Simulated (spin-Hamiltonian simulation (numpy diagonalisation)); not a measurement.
# Muon spin polarisation beside ¹H nuclei

Without an applied field, a muon's spin precesses in the fields of nearby nuclear moments. The curve is computed for a muon at rest with two ¹H nuclei at 1.49 Å, 153° apart, and a third at 2.37 Å, averaged over a powder.

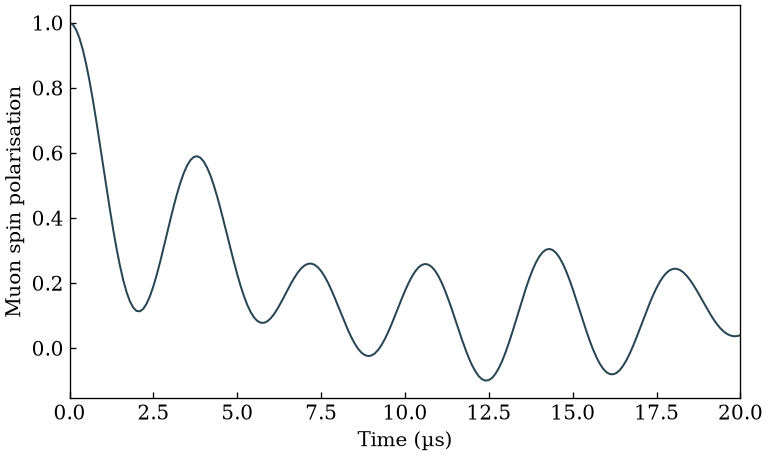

The polarisation first falls to 0.11 at 2.1 µs. Several frequencies overlap in the signal; the strongest parts are near 0.28 MHz. They scale with the dipolar frequency (μ₀/4π) h γ_μ γ_n / r³, 0.115 MHz for the nearest ¹H nuclei, and so with 1/r³: the signal measures the distance to them.
